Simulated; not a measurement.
## Molecular dynamics of C$_{2}$H$_{9}$NSi (part 1 of 3)

C$_{2}$H$_{9}$NSi, computed with RKS B3LYP/STO-3G.

It belongs to a series of runs on one base structure; here: dynamics from the start. Figures and captions count atoms from 1; the log counts them from 0 in places.

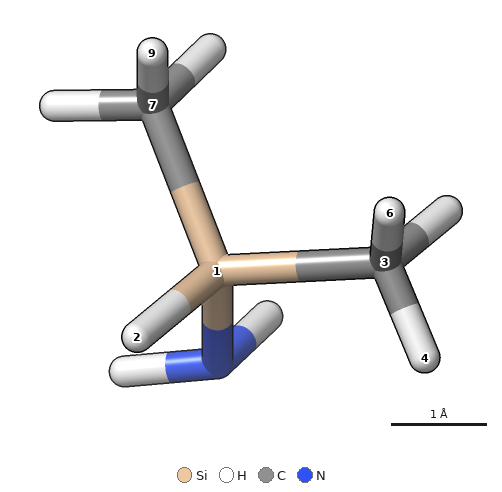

Figure 1. The starting structure (stick view, seen at a tilt; atoms are numbered from 1 in the order of the input).

The input
```yaml
crystal:
  periodic: [false, false, false]
  atoms:
    - { symbol: Si, position_ang: [0.010813, -0.104071, -0.010969] }
    - { symbol: H, position_ang: [-0.070989, -0.210392, 1.429289] }
    - { symbol: C, position_ang: [1.80043, 0.006963, -0.56204] }
    - { symbol: H, position_ang: [2.359565, -0.887939, -0.262232] }
    - { symbol: H, position_ang: [1.881651, 0.100139, -1.652357] }
    - { symbol: H, position_ang: [2.298776, 0.877791, -0.11757] }
    - { symbol: C, position_ang: [-0.911991, 1.451869, -0.546971] }
    - { symbol: H, position_ang: [-1.967348, 1.419941, -0.246772] }
    - { symbol: H, position_ang: [-0.467576, 2.345114, -0.089334] }
    - { symbol: H, position_ang: [-0.881024, 1.590342, -1.63524] }
    - { symbol: "N", position_ang: [-0.669864, -1.611739, -0.663027] }
    - { symbol: H, position_ang: [-1.672238, -1.71903, -0.363988] }
    - { symbol: H, position_ang: [-0.726706, -1.568588, -1.712291] }
basis:
  gaussian: { orbitals: STO-3G }
hamiltonian:
  xc: b3lyp
md:
  timestep: 1.0
  n_steps: 250
  ensemble: nvt_langevin
  temperature: 400.0
  initial_velocities: maxwell_boltzmann
  seed: 847588
  friction: 0.001
  temperature_schedule:
    - { n_steps: 62, end_temperature: 400.0 }
    - { n_steps: 188, end_temperature: 1200.0 }
```

Machine: 1 thread of Arm Neoverse V1, 24 GiB of memory available, shared host.

Launch command:
```bash
dft run input.yaml --threads 1 --pin off --max-ram 2048MiB --backend cpu --events-out ev --progress --plain --runs-dir out
```

Output
```
Engine: dft, aarch64-unknown-linux-gnu
Functional definition: B3LYP
  parameter a0 = 0.2
  parameter ax = 0.72
  parameter ac = 0.81
  exchange = (1 - a0 - ax)*slater_x + ax*b88_x + a0*exact_x
  correlation = (1 - ac)*vwn_rpa_c + ac*lyp_c
466 factors; integrals over basis functions are off by at most 1.8e-5 eV
mean field evaluation 1: about -11451.4856 eV, gradient 2.3e1 eV
mean field evaluation 2: about -11451.6947 eV, gradient 2.2e1 eV
mean field evaluation 4: about -11453.1093 eV, gradient 5.8e-1 eV
mean field evaluation 8: about -11453.0446 eV, gradient 1.1e-2 eV
mean field -11453.04456132 eV, -420.8916244762 hartree, gradient 2.1e-5 eV, S^2 0.000000; 0 other end points of the search recorded, 0 dependent functions left out
the calculation of the forces begins
reference -11453.04476574 eV, -420.8916319884 hartree; 21, 21 occupied and 12, 12 virtual orbitals, 466 factors
md step     0: t =     0.00 fs  T =   369.2 K (target 400.0 K)  F+E_penalty+E_count = -11453.04456132 eV  E_kin = 0.620448 eV  (20 SCF iters)
these checks for a lower state are left out or cut short: starts, cluster_reference, orbital_swaps, neighbouring_geometries, increment
466 factors; integrals over basis functions are off by at most 1.7e-5 eV
mean field evaluation 16: about -11452.9861 eV, gradient 1.5e-1 eV
mean field -11452.98619907 eV, -420.8894797030 hartree, gradient 1.1e-5 eV, S^2 0.000000; 0 other end points of the search recorded, 0 dependent functions left out
the calculation of the forces begins
reference -11452.98640321 eV, -420.8894872049 hartree; 21, 21 occupied and 12, 12 virtual orbitals, 466 factors
md step     1: t =     1.00 fs  T =   338.0 K (target 400.0 K)  F+E_penalty+E_count = -11452.98619907 eV  E_kin = 0.567924 eV  (25 SCF iters)
[... from here on the SCF iterations and repeated set-up lines of each step are left out, up to the last step ...]
md step     2: t =     2.00 fs  T =   283.4 K (target 400.0 K)  F+E_penalty+E_count = -11452.88375556 eV  E_kin = 0.476150 eV  (24 SCF iters)
md step     3: t =     3.00 fs  T =   248.5 K (target 400.0 K)  F+E_penalty+E_count = -11452.84246417 eV  E_kin = 0.417622 eV  (24 SCF iters)
md step     4: t =     4.00 fs  T =   250.8 K (target 400.0 K)  F+E_penalty+E_count = -11452.84473091 eV  E_kin = 0.421382 eV  (24 SCF iters)
md step     5: t =     5.00 fs  T =   221.7 K (target 400.0 K)  F+E_penalty+E_count = -11452.79473449 eV  E_kin = 0.372525 eV  (24 SCF iters)
md step     6: t =     6.00 fs  T =   159.9 K (target 400.0 K)  F+E_penalty+E_count = -11452.68672766 eV  E_kin = 0.268744 eV  (25 SCF iters)
md step     7: t =     7.00 fs  T =   125.2 K (target 400.0 K)  F+E_penalty+E_count = -11452.61341853 eV  E_kin = 0.210326 eV  (24 SCF iters)
md step     8: t =     8.00 fs  T =   138.6 K (target 400.0 K)  F+E_penalty+E_count = -11452.63988883 eV  E_kin = 0.232899 eV  (25 SCF iters)
md step     9: t =     9.00 fs  T =   175.8 K (target 400.0 K)  F+E_penalty+E_count = -11452.70481539 eV  E_kin = 0.295345 eV  (24 SCF iters)
md step    10: t =    10.00 fs  T =   175.9 K (target 400.0 K)  F+E_penalty+E_count = -11452.70390093 eV  E_kin = 0.295655 eV  (26 SCF iters)
md step    11: t =    11.00 fs  T =   148.3 K (target 400.0 K)  F+E_penalty+E_count = -11452.65326143 eV  E_kin = 0.249171 eV  (26 SCF iters)
md step    12: t =    12.00 fs  T =   158.0 K (target 400.0 K)  F+E_penalty+E_count = -11452.66115128 eV  E_kin = 0.265424 eV  (26 SCF iters)
md step    13: t =    13.00 fs  T =   211.8 K (target 400.0 K)  F+E_penalty+E_count = -11452.74984873 eV  E_kin = 0.355944 eV  (25 SCF iters)
md step    14: t =    14.00 fs  T =   246.0 K (target 400.0 K)  F+E_penalty+E_count = -11452.82162252 eV  E_kin = 0.413438 eV  (26 SCF iters)
md step    15: t =    15.00 fs  T =   244.6 K (target 400.0 K)  F+E_penalty+E_count = -11452.81597673 eV  E_kin = 0.411052 eV  (25 SCF iters)
md step    16: t =    16.00 fs  T =   231.0 K (target 400.0 K)  F+E_penalty+E_count = -11452.78808152 eV  E_kin = 0.388232 eV  (22 SCF iters)
md step    17: t =    17.00 fs  T =   257.2 K (target 400.0 K)  F+E_penalty+E_count = -11452.82178193 eV  E_kin = 0.432262 eV  (24 SCF iters)
md step    18: t =    18.00 fs  T =   290.8 K (target 400.0 K)  F+E_penalty+E_count = -11452.90596307 eV  E_kin = 0.488675 eV  (24 SCF iters)
md step    19: t =    19.00 fs  T =   300.0 K (target 400.0 K)  F+E_penalty+E_count = -11452.93521922 eV  E_kin = 0.504035 eV  (24 SCF iters)
md step    20: t =    20.00 fs  T =   255.7 K (target 400.0 K)  F+E_penalty+E_count = -11452.85966921 eV  E_kin = 0.429604 eV  (24 SCF iters)
md step    21: t =    21.00 fs  T =   207.6 K (target 400.0 K)  F+E_penalty+E_count = -11452.75937539 eV  E_kin = 0.348804 eV  (24 SCF iters)
md step    22: t =    22.00 fs  T =   190.7 K (target 400.0 K)  F+E_penalty+E_count = -11452.73288412 eV  E_kin = 0.320367 eV  (24 SCF iters)
md step    23: t =    23.00 fs  T =   200.3 K (target 400.0 K)  F+E_penalty+E_count = -11452.75446462 eV  E_kin = 0.336604 eV  (24 SCF iters)
md step    24: t =    24.00 fs  T =   187.9 K (target 400.0 K)  F+E_penalty+E_count = -11452.72632472 eV  E_kin = 0.315721 eV  (24 SCF iters)
md step    25: t =    25.00 fs  T =   146.3 K (target 400.0 K)  F+E_penalty+E_count = -11452.64466630 eV  E_kin = 0.245910 eV  (25 SCF iters)
md step    26: t =    26.00 fs  T =   127.9 K (target 400.0 K)  F+E_penalty+E_count = -11452.60351130 eV  E_kin = 0.214947 eV  (25 SCF iters)
md step    27: t =    27.00 fs  T =   153.7 K (target 400.0 K)  F+E_penalty+E_count = -11452.65097487 eV  E_kin = 0.258289 eV  (23 SCF iters)
md step    28: t =    28.00 fs  T =   196.4 K (target 400.0 K)  F+E_penalty+E_count = -11452.72166581 eV  E_kin = 0.329945 eV  (23 SCF iters)
md step    29: t =    29.00 fs  T =   204.5 K (target 400.0 K)  F+E_penalty+E_count = -11452.72975916 eV  E_kin = 0.343622 eV  (22 SCF iters)
md step    30: t =    30.00 fs  T =   181.8 K (target 400.0 K)  F+E_penalty+E_count = -11452.68940240 eV  E_kin = 0.305510 eV  (22 SCF iters)
md step    31: t =    31.00 fs  T =   174.4 K (target 400.0 K)  F+E_penalty+E_count = -11452.68544776 eV  E_kin = 0.293129 eV  (24 SCF iters)
md step    32: t =    32.00 fs  T =   205.8 K (target 400.0 K)  F+E_penalty+E_count = -11452.73886432 eV  E_kin = 0.345789 eV  (23 SCF iters)
md step    33: t =    33.00 fs  T =   221.2 K (target 400.0 K)  F+E_penalty+E_count = -11452.76764669 eV  E_kin = 0.371619 eV  (24 SCF iters)
md step    34: t =    34.00 fs  T =   201.6 K (target 400.0 K)  F+E_penalty+E_count = -11452.72779940 eV  E_kin = 0.338816 eV  (23 SCF iters)
md step    35: t =    35.00 fs  T =   182.4 K (target 400.0 K)  F+E_penalty+E_count = -11452.68121995 eV  E_kin = 0.306497 eV  (21 SCF iters)
md step    36: t =    36.00 fs  T =   192.1 K (target 400.0 K)  F+E_penalty+E_count = -11452.70297239 eV  E_kin = 0.322845 eV  (23 SCF iters)
md step    37: t =    37.00 fs  T =   229.2 K (target 400.0 K)  F+E_penalty+E_count = -11452.76650651 eV  E_kin = 0.385155 eV  (24 SCF iters)
md step    38: t =    38.00 fs  T =   238.5 K (target 400.0 K)  F+E_penalty+E_count = -11452.77609343 eV  E_kin = 0.400739 eV  (24 SCF iters)
md step    39: t =    39.00 fs  T =   203.7 K (target 400.0 K)  F+E_penalty+E_count = -11452.70804495 eV  E_kin = 0.342288 eV  (24 SCF iters)
md step    40: t =    40.00 fs  T =   172.2 K (target 400.0 K)  F+E_penalty+E_count = -11452.65029989 eV  E_kin = 0.289337 eV  (24 SCF iters)
md step    41: t =    41.00 fs  T =   175.6 K (target 400.0 K)  F+E_penalty+E_count = -11452.66504556 eV  E_kin = 0.295016 eV  (24 SCF iters)
md step    42: t =    42.00 fs  T =   187.9 K (target 400.0 K)  F+E_penalty+E_count = -11452.69828358 eV  E_kin = 0.315785 eV  (25 SCF iters)
md step    43: t =    43.00 fs  T =   180.7 K (target 400.0 K)  F+E_penalty+E_count = -11452.67704384 eV  E_kin = 0.303563 eV  (24 SCF iters)
md step    44: t =    44.00 fs  T =   151.9 K (target 400.0 K)  F+E_penalty+E_count = -11452.62228136 eV  E_kin = 0.255250 eV  (24 SCF iters)
md step    45: t =    45.00 fs  T =   152.2 K (target 400.0 K)  F+E_penalty+E_count = -11452.61921707 eV  E_kin = 0.255826 eV  (23 SCF iters)
md step    46: t =    46.00 fs  T =   192.9 K (target 400.0 K)  F+E_penalty+E_count = -11452.68895071 eV  E_kin = 0.324127 eV  (23 SCF iters)
md step    47: t =    47.00 fs  T =   230.0 K (target 400.0 K)  F+E_penalty+E_count = -11452.75134421 eV  E_kin = 0.386486 eV  (23 SCF iters)
md step    48: t =    48.00 fs  T =   227.5 K (target 400.0 K)  F+E_penalty+E_count = -11452.74232869 eV  E_kin = 0.382210 eV  (23 SCF iters)
md step    49: t =    49.00 fs  T =   210.2 K (target 400.0 K)  F+E_penalty+E_count = -11452.69720068 eV  E_kin = 0.353219 eV  (24 SCF iters)
md step    50: t =    50.00 fs  T =   201.7 K (target 400.0 K)  F+E_penalty+E_count = -11452.68830936 eV  E_kin = 0.338932 eV  (24 SCF iters)
md step    51: t =    51.00 fs  T =   211.0 K (target 400.0 K)  F+E_penalty+E_count = -11452.71628740 eV  E_kin = 0.354604 eV  (23 SCF iters)
md step    52: t =    52.00 fs  T =   203.3 K (target 400.0 K)  F+E_penalty+E_count = -11452.71552143 eV  E_kin = 0.341645 eV  (24 SCF iters)
md step    53: t =    53.00 fs  T =   175.0 K (target 400.0 K)  F+E_penalty+E_count = -11452.66705333 eV  E_kin = 0.294140 eV  (21 SCF iters)
md step    54: t =    54.00 fs  T =   152.4 K (target 400.0 K)  F+E_penalty+E_count = -11452.63382607 eV  E_kin = 0.256097 eV  (24 SCF iters)
md step    55: t =    55.00 fs  T =   181.3 K (target 400.0 K)  F+E_penalty+E_count = -11452.66975215 eV  E_kin = 0.304712 eV  (24 SCF iters)
md step    56: t =    56.00 fs  T =   218.2 K (target 400.0 K)  F+E_penalty+E_count = -11452.73528056 eV  E_kin = 0.366650 eV  (24 SCF iters)
md step    57: t =    57.00 fs  T =   225.4 K (target 400.0 K)  F+E_penalty+E_count = -11452.75264639 eV  E_kin = 0.378774 eV  (24 SCF iters)
md step    58: t =    58.00 fs  T =   216.1 K (target 400.0 K)  F+E_penalty+E_count = -11452.71468781 eV  E_kin = 0.363202 eV  (24 SCF iters)
md step    59: t =    59.00 fs  T =   210.7 K (target 400.0 K)  F+E_penalty+E_count = -11452.69412238 eV  E_kin = 0.354002 eV  (24 SCF iters)
md step    60: t =    60.00 fs  T =   230.2 K (target 400.0 K)  F+E_penalty+E_count = -11452.73003162 eV  E_kin = 0.386802 eV  (24 SCF iters)
md step    61: t =    61.00 fs  T =   243.3 K (target 400.0 K)  F+E_penalty+E_count = -11452.76298356 eV  E_kin = 0.408915 eV  (25 SCF iters)
md step    62: t =    62.00 fs  T =   229.6 K (target 400.0 K)  F+E_penalty+E_count = -11452.73011984 eV  E_kin = 0.385886 eV  (24 SCF iters)
md step    63: t =    63.00 fs  T =   192.3 K (target 402.1 K)  F+E_penalty+E_count = -11452.66447945 eV  E_kin = 0.323102 eV  (24 SCF iters)
md step    64: t =    64.00 fs  T =   184.3 K (target 406.4 K)  F+E_penalty+E_count = -11452.64890656 eV  E_kin = 0.309765 eV  (25 SCF iters)
md step    65: t =    65.00 fs  T =   203.7 K (target 410.6 K)  F+E_penalty+E_count = -11452.69299485 eV  E_kin = 0.342279 eV  (24 SCF iters)
md step    66: t =    66.00 fs  T =   224.6 K (target 414.9 K)  F+E_penalty+E_count = -11452.72140934 eV  E_kin = 0.377338 eV  (24 SCF iters)
md step    67: t =    67.00 fs  T =   214.9 K (target 419.1 K)  F+E_penalty+E_count = -11452.68757288 eV  E_kin = 0.361112 eV  (25 SCF iters)
md step    68: t =    68.00 fs  T =   195.8 K (target 423.4 K)  F+E_penalty+E_count = -11452.64010118 eV  E_kin = 0.329098 eV  (25 SCF iters)
md step    69: t =    69.00 fs  T =   202.0 K (target 427.7 K)  F+E_penalty+E_count = -11452.65102468 eV  E_kin = 0.339460 eV  (24 SCF iters)
md step    70: t =    70.00 fs  T =   220.3 K (target 431.9 K)  F+E_penalty+E_count = -11452.69509863 eV  E_kin = 0.370269 eV  (25 SCF iters)
md step    71: t =    71.00 fs  T =   223.7 K (target 436.2 K)  F+E_penalty+E_count = -11452.69715314 eV  E_kin = 0.375818 eV  (22 SCF iters)
md step    72: t =    72.00 fs  T =   200.7 K (target 440.4 K)  F+E_penalty+E_count = -11452.65525526 eV  E_kin = 0.337311 eV  (25 SCF iters)
md step    73: t =    73.00 fs  T =   198.8 K (target 444.7 K)  F+E_penalty+E_count = -11452.64023528 eV  E_kin = 0.334142 eV  (25 SCF iters)
md step    74: t =    74.00 fs  T =   229.8 K (target 448.9 K)  F+E_penalty+E_count = -11452.69497766 eV  E_kin = 0.386147 eV  (25 SCF iters)
md step    75: t =    75.00 fs  T =   277.7 K (target 453.2 K)  F+E_penalty+E_count = -11452.76260261 eV  E_kin = 0.466663 eV  (24 SCF iters)
md step    76: t =    76.00 fs  T =   282.3 K (target 457.4 K)  F+E_penalty+E_count = -11452.76868216 eV  E_kin = 0.474345 eV  (25 SCF iters)
md step    77: t =    77.00 fs  T =   256.3 K (target 461.7 K)  F+E_penalty+E_count = -11452.72846200 eV  E_kin = 0.430691 eV  (25 SCF iters)
md step    78: t =    78.00 fs  T =   244.4 K (target 466.0 K)  F+E_penalty+E_count = -11452.71421814 eV  E_kin = 0.410626 eV  (25 SCF iters)
md step    79: t =    79.00 fs  T =   255.1 K (target 470.2 K)  F+E_penalty+E_count = -11452.74067715 eV  E_kin = 0.428624 eV  (24 SCF iters)
md step    80: t =    80.00 fs  T =   238.7 K (target 474.5 K)  F+E_penalty+E_count = -11452.73430143 eV  E_kin = 0.401054 eV  (24 SCF iters)
md step    81: t =    81.00 fs  T =   205.3 K (target 478.7 K)  F+E_penalty+E_count = -11452.66278075 eV  E_kin = 0.344964 eV  (23 SCF iters)
md step    82: t =    82.00 fs  T =   170.3 K (target 483.0 K)  F+E_penalty+E_count = -11452.60031557 eV  E_kin = 0.286118 eV  (24 SCF iters)
md step    83: t =    83.00 fs  T =   184.9 K (target 487.2 K)  F+E_penalty+E_count = -11452.62505653 eV  E_kin = 0.310701 eV  (23 SCF iters)
md step    84: t =    84.00 fs  T =   226.7 K (target 491.5 K)  F+E_penalty+E_count = -11452.70374670 eV  E_kin = 0.380888 eV  (23 SCF iters)
md step    85: t =    85.00 fs  T =   255.9 K (target 495.7 K)  F+E_penalty+E_count = -11452.74416269 eV  E_kin = 0.430057 eV  (23 SCF iters)
md step    86: t =    86.00 fs  T =   244.1 K (target 500.0 K)  F+E_penalty+E_count = -11452.71910234 eV  E_kin = 0.410133 eV  (23 SCF iters)
md step    87: t =    87.00 fs  T =   227.9 K (target 504.3 K)  F+E_penalty+E_count = -11452.69721270 eV  E_kin = 0.382939 eV  (24 SCF iters)
md step    88: t =    88.00 fs  T =   242.0 K (target 508.5 K)  F+E_penalty+E_count = -11452.73087818 eV  E_kin = 0.406719 eV  (24 SCF iters)
md step    89: t =    89.00 fs  T =   264.2 K (target 512.8 K)  F+E_penalty+E_count = -11452.76834313 eV  E_kin = 0.443927 eV  (23 SCF iters)
md step    90: t =    90.00 fs  T =   249.2 K (target 517.0 K)  F+E_penalty+E_count = -11452.74241334 eV  E_kin = 0.418799 eV  (21 SCF iters)
md step    91: t =    91.00 fs  T =   219.9 K (target 521.3 K)  F+E_penalty+E_count = -11452.68396948 eV  E_kin = 0.369597 eV  (23 SCF iters)
md step    92: t =    92.00 fs  T =   218.0 K (target 525.5 K)  F+E_penalty+E_count = -11452.67810271 eV  E_kin = 0.366332 eV  (23 SCF iters)
md step    93: t =    93.00 fs  T =   251.4 K (target 529.8 K)  F+E_penalty+E_count = -11452.74343758 eV  E_kin = 0.422529 eV  (22 SCF iters)
md step    94: t =    94.00 fs  T =   289.1 K (target 534.0 K)  F+E_penalty+E_count = -11452.79281819 eV  E_kin = 0.485821 eV  (22 SCF iters)
md step    95: t =    95.00 fs  T =   265.0 K (target 538.3 K)  F+E_penalty+E_count = -11452.75562743 eV  E_kin = 0.445309 eV  (22 SCF iters)
md step    96: t =    96.00 fs  T =   225.4 K (target 542.6 K)  F+E_penalty+E_count = -11452.68872700 eV  E_kin = 0.378709 eV  (22 SCF iters)
md step    97: t =    97.00 fs  T =   229.8 K (target 546.8 K)  F+E_penalty+E_count = -11452.67966587 eV  E_kin = 0.386094 eV  (22 SCF iters)
md step    98: t =    98.00 fs  T =   248.4 K (target 551.1 K)  F+E_penalty+E_count = -11452.71646659 eV  E_kin = 0.417416 eV  (22 SCF iters)
md step    99: t =    99.00 fs  T =   242.2 K (target 555.3 K)  F+E_penalty+E_count = -11452.70859003 eV  E_kin = 0.406907 eV  (22 SCF iters)
md step   100: t =   100.00 fs  T =   199.2 K (target 559.6 K)  F+E_penalty+E_count = -11452.62242673 eV  E_kin = 0.334661 eV  (22 SCF iters)
md step   101: t =   101.00 fs  T =   164.3 K (target 563.8 K)  F+E_penalty+E_count = -11452.54739818 eV  E_kin = 0.276138 eV  (22 SCF iters)
md step   102: t =   102.00 fs  T =   177.5 K (target 568.1 K)  F+E_penalty+E_count = -11452.57585384 eV  E_kin = 0.298332 eV  (23 SCF iters)
md step   103: t =   103.00 fs  T =   220.3 K (target 572.3 K)  F+E_penalty+E_count = -11452.66731771 eV  E_kin = 0.370144 eV  (23 SCF iters)
md step   104: t =   104.00 fs  T =   241.9 K (target 576.6 K)  F+E_penalty+E_count = -11452.69746027 eV  E_kin = 0.406498 eV  (23 SCF iters)
md step   105: t =   105.00 fs  T =   224.8 K (target 580.9 K)  F+E_penalty+E_count = -11452.65097228 eV  E_kin = 0.377755 eV  (22 SCF iters)
md step   106: t =   106.00 fs  T =   216.5 K (target 585.1 K)  F+E_penalty+E_count = -11452.62819393 eV  E_kin = 0.363740 eV  (23 SCF iters)
```

The B3LYP/STO-3G dynamics run behind this (13 atoms in its input) took 8.7 min of wall time on one thread of Arm Neoverse V1. The machine was shared with other jobs. The program was a development build.
